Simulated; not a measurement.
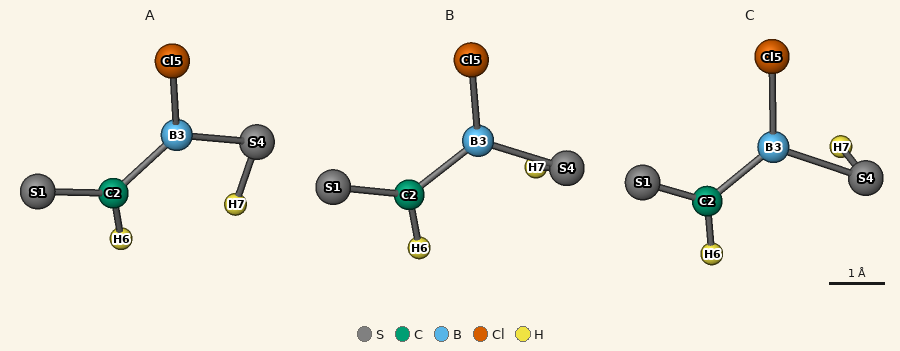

3 geometries from one relaxation of CH$_{2}$BClS$_{2}$ (coarse preliminary run), in shuffled order. A ball-and-stick model, seen at a tilt.

The start comes from a force field.

Level of theory: RKS PBE-D4/def2-SVP. Settings: force threshold 0.03 eV/Å; at most 200 steps.

**Order the frames from highest to lowest energy.**

C, B, A. They are steps 0, 4, 12, at +79.3 kcal/mol, +12.3 kcal/mol relative to the last. Over 12 geometry steps the energy falls by 79.3 kcal/mol. The largest force component goes from 18 to 0.0058 eV/Å. H7 moves most after the best rigid fit: 1.11 Å. Largest moves by element: H 1.11 Å, S 0.72 Å, Cl 0.28 Å, B 0.23 Å, C 0.22 Å. Some distances before and after: S1–B3 2.542 → 2.847 Å, S1–C2 1.367 → 1.636 Å, B3–S4 1.964 → 1.802 Å, B3–Cl5 1.847 → 1.758 Å. Among the angles between lasting bonds that change: B3–S4–H7 88.7° → 95.8°, S1–C2–B3 120.4° → 124.8°, B3–C2–H6 120.6° → 116.8°. Among other motions, groups turn about B3–S4 by about 90°. The run took 23 s on 2 threads of Arm Neoverse V2 (shared host).
